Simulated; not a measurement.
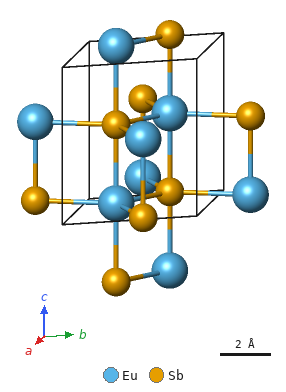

Starting structure of solid EuSb (built on the wurtzite type) (coarse preliminary run). The picture is a ball-and-stick view of the cell of the calculation, seen slightly off an axis.

Case: volume 45.914 Å^3/atom.

Method: DFT PBE+U, scalar-relativistic, plane waves, PAW.

The input:
```yaml
crystal:
  lattice:
    - [5.7355009581, 0.0, 0.0]
    - [-2.867750479, 4.9670895331, 0.0]
    - [0.0, 0.0, 6.4465808181]
  atoms:
    - { symbol: Eu, position: [0.6666666667, 0.3333333333, 0.0626], spin: 7.68 }
    - { symbol: Eu, position: [0.3333333333, 0.6666666667, 0.5626], spin: 7.68 }
    - { symbol: Sb, position: [0.6666666667, 0.3333333333, 0.5626] }
    - { symbol: Sb, position: [0.3333333333, 0.6666666667, 0.0626] }
basis:
  ecutwfc: 420
  ecutrho_ratio: 4
kpoints:
  mp_grid: { grid: [4, 4, 4] }
hamiltonian:
  xc: pbe
  hubbard:
    sites:
      - { species: Eu, l: f, u_eff: 6.0, starting_ns: start.occupation_matrices }
    ns_hold: { iters: 6 }
scf:
  occupations: { method: gaussian, width: 0.05 }
  lower_state_search: "off"
output:
  forces: true
  stress: true
  eigenvalues: true
  populations: true
magnetization:
  spin_polarized: true
relax:
  f_tol: 0.04
  max_steps: 40
  cell: { stress_tol: 0.4, fix: [volume] }
```

Launched with:
```bash
dft run input.yaml --threads 2 --pin off --max-ram 2662MiB --backend cpu --events-out ev --progress --plain --runs-dir out
```

Q: What does the optimiser find from here?

A: No atom moves by more than 0.005 Å relative to the cell. The drawn cell changes at constant volume: a = b 5.736 → 5.719 Å (−0.3 %), c 6.447 → 6.483 Å (+0.6 %). Near-neighbour distances that change, for instance: Eu1–Sb3 3.223 → 3.241 Å, Eu1–Sb4 3.311 → 3.302 Å. The space group stays P6_3/mmc (No. 194). Over 1 accepted move (2 points after the start) the energy falls by 0.7 meV per atom. All forces vanish by symmetry, so only the cell relaxes. The pressure goes from −0.15 to −0.20 GPa. At 1 point the geometry stayed and the basis and grid were re-selected for the new cell (energy shift of less than 0.05 meV per atom at most each time).

The structure at the end:

```
CELL_PARAMETERS angstrom
5.71944 0.00000 0.00000
-2.85972 4.95318 0.00000
0.00000 0.00000 6.48283
ATOMIC_POSITIONS crystal
Eu 0.66667 0.33333 0.06260
Eu 0.33333 0.66667 0.56260
Sb 0.66667 0.33333 0.56260
Sb 0.33333 0.66667 0.06260
```

Run time: the PBE+U fixed-volume relaxation behind this (4 atoms in its input) took 34 s of wall time on 2 threads of Arm Neoverse V2, with a peak memory of 0.64 GiB. The host was shared, and the program was a development build.
